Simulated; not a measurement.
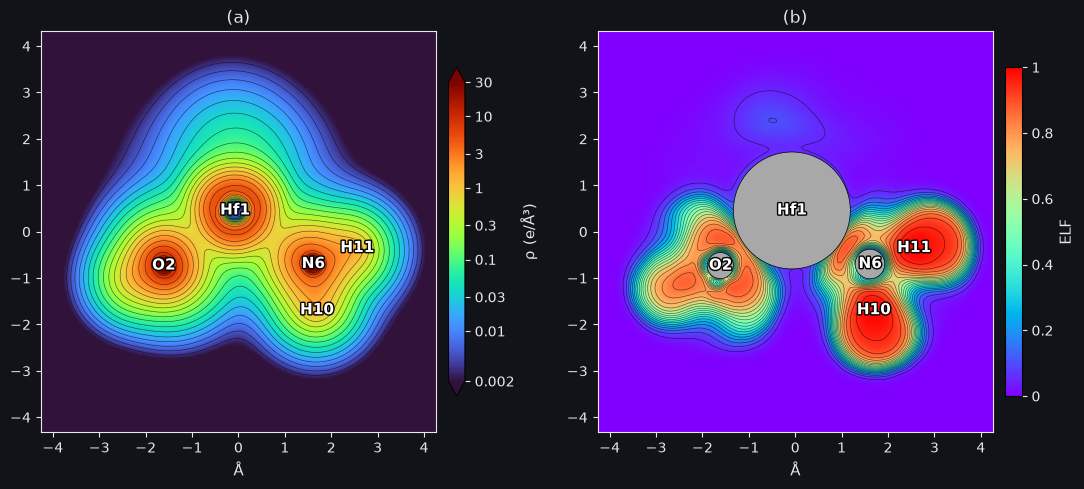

Figure 1: H$_{6}$HfN$_{2}$OS. (a) electron density; (b) electron localisation function on the plane of atoms O2, Hf1 and N6. Grey discs cover the atomic cores in the ELF map.

Core potentials replace the inner electrons of Hf.

The calculation used RKS PBE/def2-SVP.

```yaml
atoms:
  - { symbol: Hf, position_ang: [-0.0325, -0.0164, -0.2487] }
  - { symbol: O, position_ang: [0.8929, 1.3463, -1.2858] }
  - { symbol: S, position_ang: [-0.5385, -2.0027, -1.6696] }
  - { symbol: H, position_ang: [0.5123, -1.7190, -2.4942] }
  - { symbol: N, position_ang: [1.0080, -0.7004, 1.3737] }
  - { symbol: N, position_ang: [-1.7204, 0.8251, 0.5301] }
  - { symbol: H, position_ang: [1.6571, 1.9261, -1.4151] }
  - { symbol: H, position_ang: [1.1216, -0.2004, 2.2632] }
  - { symbol: H, position_ang: [1.5520, -1.5693, 1.4239] }
  - { symbol: H, position_ang: [-2.1766, 1.6945, 0.2315] }
  - { symbol: H, position_ang: [-2.2756, 0.4162, 1.2913] }
```

### What does the map show?

- Atoms in the plane: Hf, O, N and H.
- Hf–O (1.95 Å): ρ is about 0.82 e/Å³ halfway; the ELF peaks at about 0.80 in the valence shell of O, 0.6 Å from its nucleus, and drops to about 0.20 between the two atoms.
- Hf–N (2.04 Å): the density is about 0.79 e/Å³ at the midpoint; the ELF peaks at about 0.90 in the valence shell of N, 0.6 Å from its nucleus, and is about 0.25 at the midpoint.
- N–H (1.03 Å): the density is about 2.7 e/Å³ at the midpoint; the ELF climbs to about 1 towards the hydrogen, as it does in any bond to H (a covalent bond by its length).

Run time: the PBE/def2-SVP relaxation behind this (11 atoms in its input) took 21 s of wall time on 2 threads of AMD EPYC 9R45 (Zen 5), with a peak memory of 0.19 GiB. Command: `dft run input.yaml --threads 2 --pin off --max-ram 3072MiB --backend cpu --events-out ev --progress --plain --runs-dir out`. The host was shared, so the time is rough. The program was a development build.
